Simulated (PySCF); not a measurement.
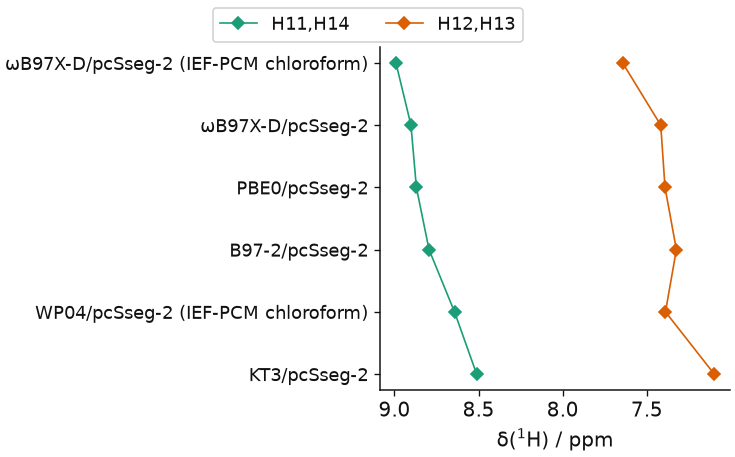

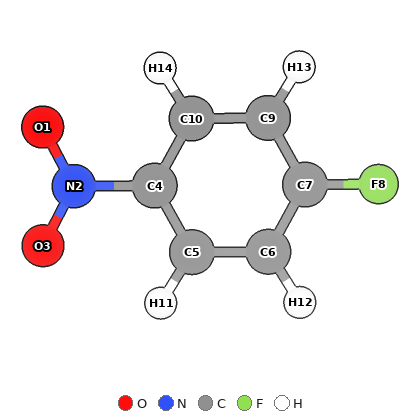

GIAO ¹H shifts of C₆H₄FNO₂, SMILES O=[N+]([O-])c1ccc(F)cc1 at several levels, one geometry, PySCF, at a PBE0-D3(BJ)/def2-TZVP geometry (no frequency check); values of one conformer, averaged over methyl-type rotors and exact or near symmetry; other conformers aren't averaged in; each against TMS at the same level.

### How much does each signal move over these levels?

```tsv
atoms	lowest	highest	spread (ppm)
H11, H14	8.51	8.99	0.48
H12, H13	7.10	7.64	0.54
```

### Do all levels give the signals in the same order?

Yes, the order of the signals is the same at every level.

Time and hardware: 6 timed runs behind this (inputs of 14 atoms) took 32 to 47 s of wall time each (median 40 s), on 2 threads of AMD EPYC 9R45. The hosts were shared, so the times are rough.
